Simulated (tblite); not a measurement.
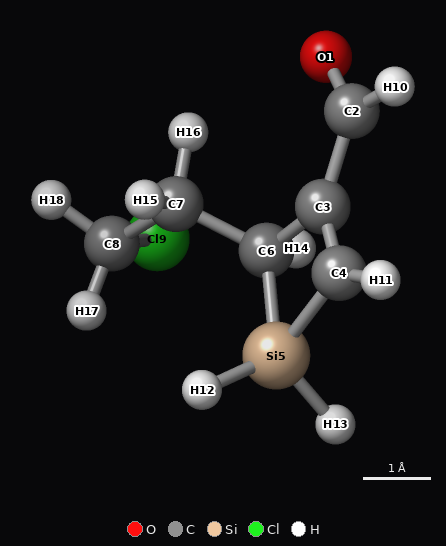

*The starting structure (ball-and-stick view, seen at a tilt; atoms are numbered from 1 in the order of the input).*

# Run report: C6H9ClOSi, geometry relaxation (part 1 of 2)

C6H9ClOSi, computed with GFN2-xTB geometry optimisation, gas phase (tblite 0.8.0).

It belongs to a series of runs on one base structure; here: CH2 replaced by C=O.

**Input**
```
{"job": {"kind": "relax", "xc": "GFN2-xTB", "basis": "xTB"}, "charge": 0, "multiplicity": 1}
O     -0.856200     1.963400     1.981400
C     -1.738600     1.358200     1.296000
C     -1.318200     0.183000     0.469900
C     -2.007100    -0.576300    -0.302500
Si    -0.652900    -1.642000    -0.831000
C     -0.022300    -0.407600     0.277900
C      0.946500     0.647700    -0.247000
C      2.336000     0.147500    -0.468000
Cl     3.030400    -0.478500     1.063200
H     -2.741800     1.696600     1.364700
H     -3.091500    -0.609500    -0.550800
H     -0.429900    -1.513200    -2.279300
H     -0.849800    -3.016900    -0.357300
H      0.402700    -0.816000     1.243000
H      0.557800     1.141700    -1.160400
H      0.999700     1.466500     0.531900
H      2.452700    -0.561800    -1.304300
H      2.973800     1.023400    -0.739000
```

The first line tells a small driver script what to run in tblite; the rest is the geometry in Å.

Run on 1 CPU thread, shared host.

Launched with:
```bash
OMP_NUM_THREADS=1 python <driver script> task.json out
```

**What the program printed**
```
step      E/eV     max force
  0    -752.55805    6.778
  1    -753.17125    5.024
  2    -753.50605    1.742
  3    -753.57397    1.628
  4    -753.63082    0.528
  5    -753.70207    0.506
  6    -753.72524    0.433
  7    -753.74121    0.299
  8    -753.75436    0.334
  9    -753.76452    0.272
 10    -753.77174    0.177
 11    -753.77628    0.132
 12    -753.77962    0.146
 13    -753.78249    0.150
 14    -753.78474    0.139
 15    -753.78642    0.128
 16    -753.78783    0.109
 17    -753.78934    0.119
 18    -753.79106    0.104
 19    -753.79266    0.095
 20    -753.79394    0.074
 21    -753.79510    0.100
 22    -753.79640    0.110
 23    -753.79783    0.099
 24    -753.79922    0.093
 25    -753.80053    0.094
 26    -753.80186    0.107
 27    -753.80321    0.089
 28    -753.80434    0.071
 29    -753.80512    0.062
 30    -753.80571    0.064
 31    -753.80629    0.078
 32    -753.80687    0.058
 33    -753.80737    0.060
 34    -753.80778    0.052
 35    -753.80817    0.058
 36    -753.80856    0.062
 37    -753.80892    0.043
 38    -753.80923    0.038
 39    -753.80951    0.036
 40    -753.80977    0.041
 41    -753.81002    0.041
 42    -753.81027    0.056
 43    -753.81055    0.059
 44    -753.81089    0.050
 45    -753.81122    0.047
 46    -753.81144    0.031
 47    -753.81157    0.026
 48    -753.81167    0.031
 49    -753.81176    0.028
 50    -753.81182    0.018
 51    -753.81186    0.017
 52    -753.81190    0.016
 53    -753.81193    0.018
 54    -753.81197    0.014
 55    -753.81199    0.015
 56    -753.81202    0.016
 57    -753.81204    0.018
 58    -753.81208    0.017
 59    -753.81212    0.015
 60    -753.81215    0.017
 61    -753.81220    0.018
 62    -753.81225    0.022
 63    -753.81231    0.018
 64    -753.81235    0.018
 65    -753.81239    0.021
 66    -753.81243    0.018
 67    -753.81246    0.016
 68    -753.81249    0.012
 69    -753.81252    0.012
 70    -753.81256    0.017
 71    -753.81259    0.015
 72    -753.81263    0.016
 73    -753.81265    0.014
 74    -753.81267    0.013
 75    -753.81269    0.012
 76    -753.81271    0.008
```

**Trajectory as extended XYZ (Å, eV, eV/Å), 27 of the 77 frames kept, from step=0 to step=76**
```
18
Properties=species:S:1:pos:R:3:forces:R:3 step=0 energy=-752.55805
O    -0.8562    1.9634    1.9814   -2.6250  -1.5030  -1.8660
C    -1.7386    1.3582    1.2960    4.7070   0.4980   1.6910
C    -1.3182    0.1830    0.4699   -1.2000   3.3890   2.6460
C    -2.0071   -0.5763   -0.3025   -6.1650  -1.4140  -2.4360
Si   -0.6529   -1.6420   -0.8310   -0.2610  -4.0830  -3.3100
C    -0.0223   -0.4076    0.2779    5.0200   2.0810   3.4960
C     0.9465    0.6477   -0.2470   -0.1700   1.1760   0.8150
C     2.3360    0.1475   -0.4680    1.2220   0.8700  -0.6620
Cl    3.0304   -0.4785    1.0632   -0.0650  -0.1710  -0.4030
H    -2.7418    1.6966    1.3647   -1.0700  -0.0100  -0.2890
H    -3.0915   -0.6095   -0.5508    0.6320   0.4600   0.4400
H    -0.4299   -1.5132   -2.2793    0.2030  -0.0720   0.1900
H    -0.8498   -3.0169   -0.3573    0.2450   0.0950  -0.0670
H     0.4027   -0.8160    1.2430   -0.1510   0.5040  -0.6800
H     0.5578    1.1417   -1.1604    0.1540  -0.4590   0.2530
H     0.9997    1.4665    0.5319   -0.0560  -0.6810  -0.6410
H     2.4527   -0.5618   -1.3043   -0.2150  -0.1870   0.6370
H     2.9738    1.0234   -0.7390   -0.2050  -0.4920   0.1860
18
Properties=species:S:1:pos:R:3:forces:R:3 step=3 energy=-753.57397
O    -0.8735    1.9596    1.9719    0.1820   0.1600   0.1250
C    -1.6888    1.3607    1.3178   -0.0670  -0.3790  -0.1510
C    -1.3560    0.1957    0.4805    0.1760   0.5200   0.6130
C    -2.0712   -0.5842   -0.3201   -1.4310  -0.4710  -0.6160
Si   -0.6679   -1.6921   -0.8749   -0.1940  -0.0590  -0.1000
C     0.0347   -0.3757    0.3216    0.1300  -0.0400   0.1100
C     0.9622    0.6796   -0.2317    0.0820   0.0420   0.1180
C     2.3609    0.1708   -0.4803    0.2060   0.2200  -0.0120
Cl    3.0302   -0.4845    1.0474    0.0780  -0.1300  -0.2880
H    -2.7538    1.6861    1.3517    0.0670  -0.2830  -0.2430
H    -3.1234   -0.5934   -0.5466   -0.2160   0.3480   0.1920
H    -0.4192   -1.5163   -2.2897    0.2240  -0.1050  -0.2270
H    -0.8424   -3.0307   -0.3561    0.1650  -0.2840  -0.0230
H     0.4125   -0.8066    1.2491    0.1610   0.2940   0.0820
H     0.5605    1.1257   -1.1519    0.0460  -0.2180   0.0900
H     1.0024    1.4613    0.5208    0.1570   0.3270   0.0780
H     2.4448   -0.5690   -1.2832   -0.1640  -0.1280   0.3590
H     2.9793    1.0194   -0.7379    0.3990   0.1870  -0.1090
18
Properties=species:S:1:pos:R:3:forces:R:3 step=6 energy=-753.72524
O    -0.8713    1.9654    1.9723   -0.0680  -0.1310  -0.0880
C    -1.6804    1.3436    1.3250   -0.1080  -0.1570  -0.1710
C    -1.3770    0.1816    0.4850    0.0440  -0.1590  -0.0690
C    -2.1384   -0.5898   -0.3292    0.2440   0.2190   0.2830
Si   -0.7008   -1.6939   -0.8841   -0.1320  -0.0640  -0.0630
C     0.0323   -0.3758    0.3270   -0.0490  -0.0410  -0.0370
C     0.9788    0.6940   -0.2142   -0.1820  -0.0320   0.0680
C     2.3846    0.2002   -0.4814   -0.0650   0.0020   0.0900
Cl    3.0434   -0.5017    1.0142    0.2480  -0.0890   0.0690
H    -2.7468    1.6501    1.3212   -0.0490  -0.0760  -0.0350
H    -3.1948   -0.5490   -0.5309   -0.0760   0.2180   0.1630
H    -0.3910   -1.5306   -2.3154    0.0490  -0.1290   0.2460
H    -0.8206   -3.0642   -0.3608    0.1380   0.1900  -0.1890
H     0.4351   -0.7739    1.2667   -0.1110   0.1610  -0.1300
H     0.5657    1.0989   -1.1412    0.0340   0.0470  -0.0390
H     1.0210    1.4970    0.5253    0.0370   0.0670  -0.0440
H     2.4247   -0.5839   -1.2400   -0.0490   0.0630   0.0180
H     3.0267    1.0385   -0.7514    0.0940  -0.0900  -0.0720
18
Properties=species:S:1:pos:R:3:forces:R:3 step=9 energy=-753.76452
O    -0.8811    1.9501    1.9604   -0.0680  -0.0390  -0.0220
C    -1.6876    1.3243    1.3127   -0.0170   0.0980   0.0860
C    -1.3739    0.1693    0.4877    0.0210   0.0830   0.0180
C    -2.1524   -0.5800   -0.3148   -0.1330  -0.1460  -0.1370
Si   -0.7265   -1.6944   -0.8896    0.0130   0.1590   0.1040
C     0.0270   -0.3794    0.3205    0.0360   0.0740  -0.0730
C     0.9719    0.6981   -0.2048    0.1710   0.0690  -0.1040
C     2.3859    0.2085   -0.4709    0.0130  -0.0920   0.0370
Cl    3.0771   -0.5163    1.0092    0.0920   0.0380  -0.0100
H    -2.7525    1.6276    1.3054   -0.1120  -0.0540  -0.0360
H    -3.2172   -0.5063   -0.5018    0.1650   0.1250   0.1770
H    -0.3747   -1.5509   -2.2987    0.0370  -0.0510  -0.0080
H    -0.7969   -3.0580   -0.3840    0.0500  -0.0550  -0.0540
H     0.4311   -0.7478    1.2621   -0.0240  -0.0920   0.0580
H     0.5717    1.0960   -1.1414    0.0330   0.0690  -0.0170
H     1.0286    1.5152    0.5216   -0.1040  -0.0640  -0.0280
H     2.4113   -0.5807   -1.2233   -0.0400   0.0310  -0.0420
H     3.0493    1.0307   -0.7623   -0.1330  -0.1540   0.0510
18
Properties=species:S:1:pos:R:3:forces:R:3 step=12 energy=-753.77962
O    -0.8905    1.9438    1.9575   -0.0550   0.0990   0.0850
C    -1.6975    1.3217    1.3104   -0.0430   0.0010  -0.0030
C    -1.3728    0.1709    0.4852   -0.0160   0.0630  -0.0400
C    -2.1558   -0.5816   -0.3124    0.0510   0.0650   0.0480
Si   -0.7314   -1.6845   -0.8843    0.1210  -0.0740  -0.0350
C     0.0294   -0.3723    0.3143   -0.0090   0.0310   0.0620
C     0.9793    0.7025   -0.2097   -0.0330  -0.0340   0.0310
C     2.3864    0.1992   -0.4630    0.0170  -0.0460  -0.0470
Cl    3.1010   -0.5177    1.0086   -0.0070   0.0190  -0.0210
H    -2.7675    1.6144    1.2973   -0.0360  -0.0260   0.0050
H    -3.2139   -0.4771   -0.4720   -0.1090   0.0190   0.0480
H    -0.3653   -1.5644   -2.2896    0.0250   0.0000  -0.0650
H    -0.7817   -3.0569   -0.4006    0.0240  -0.0460  -0.0060
H     0.4241   -0.7468    1.2608    0.0050  -0.0360  -0.0280
H     0.5794    1.1046   -1.1455    0.0840   0.0190  -0.0220
H     1.0204    1.5159    0.5177   -0.0200   0.0120   0.0250
H     2.4020   -0.5780   -1.2244   -0.0270  -0.1070  -0.0360
H     3.0454    1.0129   -0.7618    0.0280   0.0390   0.0000
18
Properties=species:S:1:pos:R:3:forces:R:3 step=15 energy=-753.78642
O    -0.9063    1.9524    1.9656   -0.1180   0.0410   0.0290
C    -1.7055    1.3248    1.3123   -0.0110   0.0330  -0.0110
C    -1.3730    0.1804    0.4810    0.0370  -0.0080   0.0210
C    -2.1572   -0.5778   -0.3099    0.0290   0.0360   0.0150
Si   -0.7212   -1.6852   -0.8846   -0.0620   0.0130  -0.0190
C     0.0289   -0.3660    0.3161   -0.0130  -0.0510  -0.0450
C     0.9829    0.7026   -0.2092   -0.0090  -0.0070   0.0180
C     2.3887    0.1905   -0.4659   -0.0280   0.0330  -0.0270
Cl    3.1114   -0.5163    1.0045   -0.0170  -0.0220  -0.0010
H    -2.7797    1.6038    1.2937   -0.0110  -0.0030   0.0320
H    -3.2221   -0.4608   -0.4502    0.0560  -0.0570   0.0060
H    -0.3567   -1.5709   -2.2950    0.0040   0.0110   0.0130
H    -0.7707   -3.0643   -0.4092    0.0230   0.0240  -0.0120
H     0.4225   -0.7512    1.2591   -0.0050   0.0220  -0.0180
H     0.5945    1.1099   -1.1490    0.0440  -0.0220   0.0160
H     1.0146    1.5172    0.5186    0.0610  -0.0060   0.0040
H     2.3938   -0.5902   -1.2276    0.0010  -0.0230   0.0330
H     3.0463    1.0075   -0.7620    0.0200  -0.0140  -0.0540
18
Properties=species:S:1:pos:R:3:forces:R:3 step=18 energy=-753.79106
O    -0.9350    1.9676    1.9781   -0.0110   0.0320   0.0070
C    -1.7147    1.3306    1.3116   -0.0200   0.0000   0.0530
C    -1.3675    0.1879    0.4818   -0.0070   0.0170   0.0260
C    -2.1530   -0.5701   -0.3058   -0.0370  -0.0570  -0.0310
Si   -0.7233   -1.6843   -0.8884   -0.0690   0.0480   0.0030
C     0.0284   -0.3673    0.3118    0.0560   0.0670   0.0000
C     0.9847    0.7008   -0.2068    0.0900   0.0250  -0.0460
C     2.3875    0.1875   -0.4711    0.0610  -0.0380   0.0500
Cl    3.1151   -0.5183    1.0010   -0.0160  -0.0070  -0.0170
H    -2.7916    1.5957    1.2958   -0.0520  -0.0290  -0.0320
H    -3.2195   -0.4597   -0.4344    0.0310  -0.0430  -0.0200
H    -0.3505   -1.5729   -2.2969   -0.0090   0.0240   0.0090
H    -0.7595   -3.0650   -0.4171    0.0060   0.0230  -0.0020
H     0.4206   -0.7517    1.2544    0.0150  -0.0110   0.0170
H     0.6115    1.1109   -1.1498   -0.0550   0.0040  -0.0060
H     1.0205    1.5163    0.5206    0.0460  -0.0330   0.0040
H     2.3881   -0.6027   -1.2249   -0.0030   0.0350   0.0350
H     3.0495    1.0012   -0.7716   -0.0230  -0.0550  -0.0520
18
Properties=species:S:1:pos:R:3:forces:R:3 step=20 energy=-753.79394
O    -0.9570    1.9806    1.9873    0.0240   0.0050  -0.0170
C    -1.7232    1.3346    1.3145   -0.0360  -0.0360   0.0370
C    -1.3644    0.1931    0.4835   -0.0270   0.0200   0.0020
C    -2.1506   -0.5672   -0.3033   -0.0070   0.0050   0.0440
Si   -0.7300   -1.6803   -0.8911    0.0600   0.0170   0.0130
C     0.0314   -0.3642    0.3085    0.0050   0.0590   0.0380
C     0.9917    0.7013   -0.2080    0.0180   0.0100  -0.0150
C     2.3906    0.1831   -0.4714    0.0460  -0.0400   0.0170
Cl    3.1168   -0.5207    0.9980    0.0160  -0.0120   0.0310
H    -2.8038    1.5877    1.2952   -0.0370  -0.0440  -0.0470
H    -3.2157   -0.4627   -0.4251   -0.0600  -0.0260  -0.0350
H    -0.3470   -1.5724   -2.2967   -0.0240   0.0340  -0.0030
H    -0.7510   -3.0628   -0.4231   -0.0120   0.0300   0.0020
H     0.4202   -0.7523    1.2517    0.0220  -0.0050  -0.0060
H     0.6196    1.1117   -1.1506   -0.0570   0.0230  -0.0120
H     1.0290    1.5134    0.5222    0.0440  -0.0010   0.0050
H     2.3840   -0.6091   -1.2203    0.0020  -0.0140  -0.0160
H     3.0507    0.9926   -0.7829    0.0230  -0.0260  -0.0370
18
Properties=species:S:1:pos:R:3:forces:R:3 step=23 energy=-753.79783
O    -0.9828    1.9962    1.9950   -0.0340  -0.0410  -0.0310
C    -1.7379    1.3357    1.3232   -0.0070   0.0010  -0.0510
C    -1.3642    0.2017    0.4876   -0.0140  -0.0360   0.0130
C    -2.1510   -0.5639   -0.2952    0.0080   0.0040   0.0180
Si   -0.7292   -1.6708   -0.8916    0.0770   0.0300   0.0260
C     0.0346   -0.3532    0.3089   -0.0430  -0.0280   0.0060
C     1.0026    0.7040   -0.2108   -0.0550  -0.0010   0.0380
C     2.3992    0.1735   -0.4717   -0.0670   0.0140  -0.0720
Cl    3.1214   -0.5257    0.9992    0.0290   0.0080   0.0240
H    -2.8237    1.5707    1.2880    0.0080  -0.0230   0.0150
H    -3.2187   -0.4712   -0.4191   -0.0010  -0.0040   0.0010
H    -0.3468   -1.5654   -2.2977   -0.0290   0.0440  -0.0020
H    -0.7427   -3.0557   -0.4295   -0.0150   0.0320   0.0090
H     0.4237   -0.7525    1.2481    0.0090   0.0360  -0.0070
H     0.6218    1.1156   -1.1516    0.0260   0.0180   0.0420
H     1.0479    1.5106    0.5244    0.0380   0.0440  -0.0190
H     2.3798   -0.6206   -1.2167    0.0160  -0.0660  -0.0310
H     3.0571    0.9774   -0.8023    0.0560  -0.0320   0.0200
18
Properties=species:S:1:pos:R:3:forces:R:3 step=26 energy=-753.80186
O    -1.0157    2.0089    1.9998   -0.0170  -0.0100  -0.0140
C    -1.7564    1.3359    1.3253    0.0030  -0.0040  -0.0280
C    -1.3661    0.2068    0.4942   -0.0020  -0.0370  -0.0040
C    -2.1507   -0.5624   -0.2856   -0.0060  -0.0780  -0.0730
Si   -0.7184   -1.6565   -0.8892   -0.0520  -0.0130  -0.0270
C     0.0344   -0.3427    0.3117    0.0360   0.0140   0.0110
C     1.0090    0.7068   -0.2095    0.0420   0.0170   0.0000
C     2.4007    0.1621   -0.4804   -0.0040  -0.0320   0.0110
Cl    3.1295   -0.5287    1.0014   -0.0280   0.0460  -0.0860
H    -2.8460    1.5487    1.2822   -0.0050   0.0120   0.0310
H    -3.2206   -0.4813   -0.4117    0.0550   0.0120   0.0270
H    -0.3512   -1.5501   -2.2989   -0.0140   0.0520  -0.0030
H    -0.7356   -3.0425   -0.4351    0.0010   0.0040   0.0210
H     0.4288   -0.7479    1.2442    0.0030   0.0310   0.0600
H     0.6277    1.1238   -1.1470    0.0210   0.0280   0.0250
H     1.0740    1.5138    0.5242    0.0050   0.0280  -0.0130
H     2.3769   -0.6426   -1.2167   -0.0170  -0.0130   0.0240
H     3.0709    0.9542   -0.8204   -0.0190  -0.0550   0.0390
18
Properties=species:S:1:pos:R:3:forces:R:3 step=29 energy=-753.80512
O    -1.0459    2.0177    2.0012    0.0250  -0.0020  -0.0280
C    -1.7729    1.3343    1.3228   -0.0160  -0.0390   0.0240
C    -1.3681    0.2056    0.4974    0.0190   0.0210  -0.0330
C    -2.1484   -0.5681   -0.2837    0.0230   0.0180   0.0130
Si   -0.7137   -1.6468   -0.8907    0.0100  -0.0380  -0.0170
C     0.0376   -0.3333    0.3153    0.0170  -0.0020   0.0030
C     1.0179    0.7114   -0.2075    0.0050   0.0030  -0.0110
C     2.4005    0.1487   -0.4873    0.0200  -0.0130   0.0290
Cl    3.1344   -0.5264    0.9939    0.0000  -0.0250   0.0130
H    -2.8657    1.5310    1.2814   -0.0100   0.0080   0.0020
H    -3.2173   -0.4877   -0.4015   -0.0110  -0.0050  -0.0020
H    -0.3566   -1.5295   -2.3007    0.0020   0.0460  -0.0240
H    -0.7289   -3.0312   -0.4372    0.0130  -0.0340   0.0210
H     0.4329   -0.7386    1.2484   -0.0170   0.0310   0.0340
H     0.6362    1.1351   -1.1402   -0.0010   0.0250  -0.0260
H     1.0973    1.5208    0.5224    0.0010  -0.0060   0.0120
H     2.3708   -0.6643   -1.2143   -0.0590   0.0040   0.0170
H     3.0811    0.9277   -0.8315   -0.0220   0.0080  -0.0290
18
Properties=species:S:1:pos:R:3:forces:R:3 step=32 energy=-753.80687
O    -1.0564    2.0204    1.9971    0.0100  -0.0110  -0.0030
C    -1.7816    1.3291    1.3243    0.0240   0.0320  -0.0240
C    -1.3667    0.2069    0.4950   -0.0060   0.0010   0.0060
C    -2.1456   -0.5704   -0.2831    0.0000   0.0050  -0.0050
Si   -0.7103   -1.6467   -0.8931    0.0400   0.0170   0.0300
C     0.0411   -0.3291    0.3171   -0.0290  -0.0030  -0.0190
C     1.0232    0.7147   -0.2077   -0.0260  -0.0020   0.0140
C     2.4020    0.1415   -0.4873   -0.0360   0.0290  -0.0240
Cl    3.1366   -0.5290    0.9920    0.0140  -0.0360   0.0430
H    -2.8756    1.5233    1.2819    0.0160  -0.0240   0.0120
H    -3.2158   -0.4917   -0.3973    0.0150  -0.0120  -0.0060
H    -0.3595   -1.5119   -2.3049    0.0010   0.0190   0.0110
H    -0.7239   -3.0308   -0.4346    0.0200  -0.0100  -0.0060
H     0.4324   -0.7285    1.2561   -0.0230   0.0290  -0.0220
H     0.6404    1.1436   -1.1393    0.0240  -0.0140   0.0110
H     1.1088    1.5236    0.5228   -0.0080  -0.0190   0.0070
H     2.3591   -0.6743   -1.2100   -0.0350  -0.0080   0.0070
H     3.0830    0.9155   -0.8407    0.0020   0.0060  -0.0320
18
Properties=species:S:1:pos:R:3:forces:R:3 step=35 energy=-753.80817
O    -1.0635    2.0226    1.9943    0.0200   0.0150   0.0110
C    -1.7862    1.3287    1.3221    0.0170   0.0180  -0.0130
C    -1.3665    0.2090    0.4932   -0.0190   0.0050  -0.0120
C    -2.1422   -0.5719   -0.2832   -0.0120  -0.0270  -0.0150
Si   -0.7027   -1.6451   -0.8918   -0.0070   0.0060   0.0080
C     0.0410   -0.3249    0.3168    0.0000   0.0300   0.0090
C     1.0248    0.7167   -0.2064    0.0170   0.0070   0.0060
C     2.3996    0.1375   -0.4890    0.0090  -0.0210   0.0190
Cl    3.1392   -0.5348    0.9943   -0.0250   0.0160  -0.0500
H    -2.8820    1.5139    1.2842    0.0170  -0.0150   0.0080
H    -3.2124   -0.4969   -0.3945   -0.0060  -0.0130  -0.0160
H    -0.3616   -1.4951   -2.3059    0.0070  -0.0030   0.0370
H    -0.7166   -3.0310   -0.4341    0.0290   0.0190  -0.0250
H     0.4287   -0.7172    1.2592   -0.0020  -0.0050  -0.0050
H     0.6470    1.1492   -1.1379   -0.0020  -0.0100   0.0040
H     1.1164    1.5233    0.5248   -0.0200   0.0030   0.0220
H     2.3447   -0.6833   -1.2056   -0.0090   0.0000   0.0120
H     3.0837    0.9055   -0.8522   -0.0130  -0.0260   0.0000
18
Properties=species:S:1:pos:R:3:forces:R:3 step=38 energy=-753.80923
O    -1.0672    2.0261    1.9927    0.0090   0.0050  -0.0230
C    -1.7875    1.3311    1.3188   -0.0100  -0.0210   0.0180
C    -1.3687    0.2117    0.4895    0.0140   0.0200  -0.0220
C    -2.1414   -0.5758   -0.2842   -0.0020   0.0210   0.0290
Si   -0.6968   -1.6420   -0.8887   -0.0150   0.0000  -0.0030
C     0.0401   -0.3177    0.3173    0.0090  -0.0130   0.0090
C     1.0277    0.7200   -0.2039   -0.0090   0.0080   0.0060
C     2.3977    0.1321   -0.4889   -0.0110  -0.0100  -0.0070
Cl    3.1390   -0.5386    0.9905    0.0000   0.0040  -0.0060
H    -2.8849    1.5034    1.2873   -0.0020   0.0270   0.0120
H    -3.2113   -0.5034   -0.3946   -0.0240  -0.0200  -0.0220
H    -0.3617   -1.4815   -2.3013    0.0210  -0.0070   0.0010
H    -0.7050   -3.0287   -0.4380    0.0310  -0.0010  -0.0150
H     0.4250   -0.7080    1.2610    0.0020  -0.0180   0.0180
H     0.6526    1.1522   -1.1358   -0.0120   0.0150  -0.0030
H     1.1201    1.5237    0.5299   -0.0030   0.0200   0.0100
H     2.3305   -0.6916   -1.2002   -0.0010  -0.0160  -0.0110
H     3.0831    0.8931   -0.8629    0.0020  -0.0150   0.0080
```

Timing: the GFN2-xTB geometry optimisation behind this (18 atoms in its input) needed 1.1 s of wall time on one thread of Arm Neoverse N1, with a peak memory of 0.18 GiB. The machine was shared with other jobs.
